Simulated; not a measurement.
Single-point calculation, with input and output: COS

System: COS.
Method: SVWN5/def2-TZVPP, RKS.

The geometry was optimised with wB97X-V/def2-SVP.

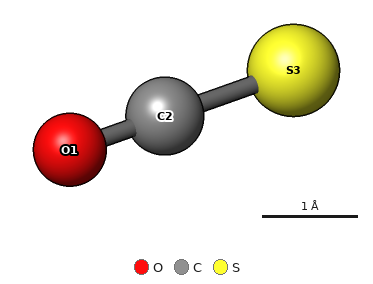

Fig. 1: The structure (ball-and-stick view, seen at an oblique angle; atoms are numbered from 1 in the order of the input). Bond lengths as drawn: C–O 1.16 Å and C–S 1.57 Å.

## The input
```yaml
crystal:
  periodic: [false, false, false]
  atoms:
    - {symbol: O, position_ang: [0.925525, 0.687032, 0.584382]}
    - {symbol: C, position_ang: [0.097860, 0.072636, 0.061787]}
    - {symbol: S, position_ang: [-1.023375, -0.759667, -0.646169]}
basis:
  gaussian:
    orbitals: def2-TZVPP
hamiltonian:
  xc: {name: SVWN5}
```

Machine: 1 thread of Arm Neoverse V2, 24 GiB of memory available, shared host.

Launch command:
```bash
dft run run.yaml --threads 1 --pin off --max-ram 3480MiB --events-out events.jsonl --progress --plain --runs-dir runs
```

## The program's output
```
Functional definition: SVWN5
  name "SVWN5"
  exchange = slater_x
  correlation = vwn5_c
615 factors; their error is unknown
mean field evaluation 1: about -13853.8469 eV, gradient 5.9e1 eV
mean field evaluation 2: about -13803.6720 eV, gradient 1.5e2 eV
mean field evaluation 4: about -13859.3061 eV, gradient 2.6e1 eV
mean field evaluation 8: about -13860.7124 eV, gradient 4.0e-2 eV
mean field -13860.70934824 eV, -509.3716734216 hartree, gradient 6.7e-5 eV, S^2 0.000000; 0 other end points of the search recorded, 0 dependent functions left out
reference -13860.70937054 eV, -509.3716742409 hartree; 15, 15 occupied and 89, 89 virtual orbitals, 615 factors
Total energy: -13860.70937054 eV, -509.3716742409 hartree
```

## Key numbers

```tsv
quantity	value
outcome	converged
total energy	−509.371674 hartree
basis functions	104
SCF solution under orbital rotations	stable
peak memory	0.096 GiB
```

Time and hardware: the run behind this (3 atoms in its input) took 0.5 s on one thread of Arm Neoverse V2. The machine was shared with other jobs. The program was a development build.
